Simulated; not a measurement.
# Layer-resolved density of states of 1T-SnSSe bilayer, like faces together

The density of states of 1T-SnSSe bilayer, like faces together, projected onto the atoms of each layer (PBE-D3(BJ), 12 × 12 k-points in the plane). Symbols along the top name the layers, the dashed line is the valence edge. The brightest or darkest 1 % of values share one colour.

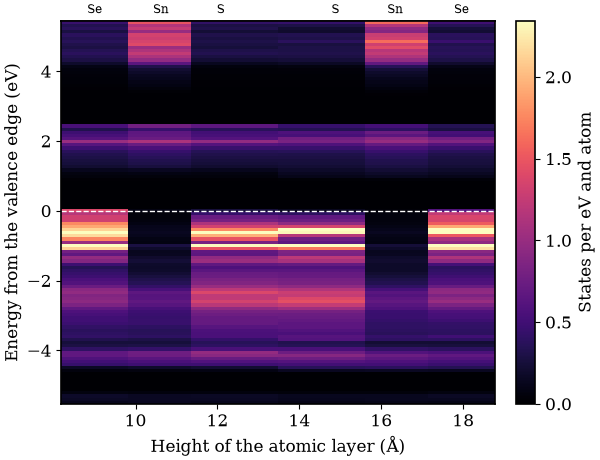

On this mesh of k-points the gap is 0.83 eV, and no layer has states in it. In the top 1 eV of the valence band the Se layers at 9.0 and 18.0 Å have the most states per atom (1.83 per eV), in the lowest 1 eV of the conduction band the Sn layer at 16.3 Å (0.27). Spin–orbit coupling is left out. The sheet is a model: the run doesn't tell whether it can be made.

Unless a measurement is named, the values are calculated.

The run (SCF, bands and DOS, PBE-D3(BJ), SnSeS, 6 atoms, k-mesh 12×12×1, cutoff 420 eV) took 16 s on 4 threads of Intel Xeon Platinum 8559C (Emerald Rapids), shared host.
